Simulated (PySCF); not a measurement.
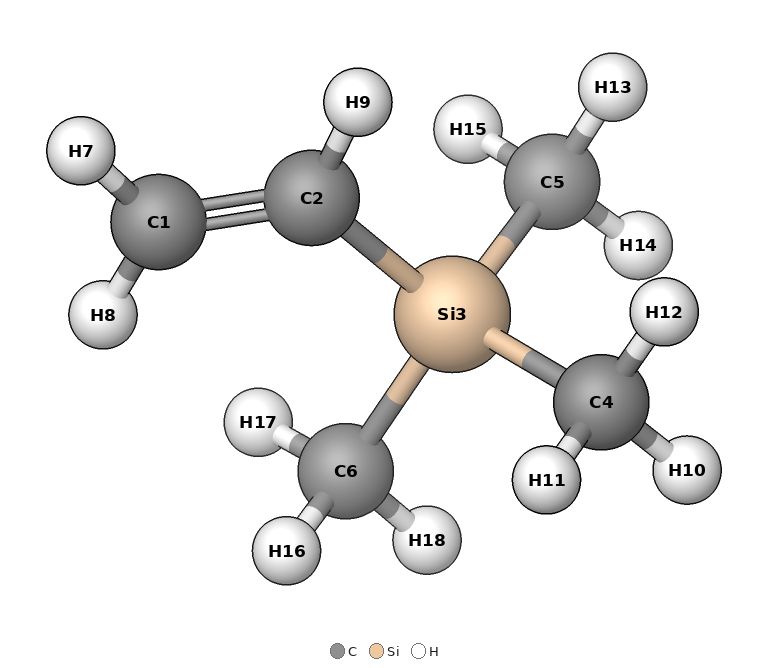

The atoms are numbered. The geometry was computed by an optimisation with PBE0-D3(BJ)/def2-SVP. No frequency run is at hand to confirm it as a minimum.

Give the bond lengths. Leave out bonds to hydrogen.

```json
{"bond": "C1–C2", "length (Å)": "1.338", "order": "double"}
{"bond": "C2–Si3", "length (Å)": "1.879", "order": "single"}
{"bond": "Si3–C4", "length (Å)": "1.884", "order": "single"}
{"bond": "Si3–C5", "length (Å)": "1.884", "order": "single"}
{"bond": "Si3–C6", "length (Å)": "1.881", "order": "single"}
```

The PBE0-D3(BJ)/def2-SVP geometry optimisation behind this (18 atoms in its input) took 3.1 min (wall time) on one thread (processor not recorded).
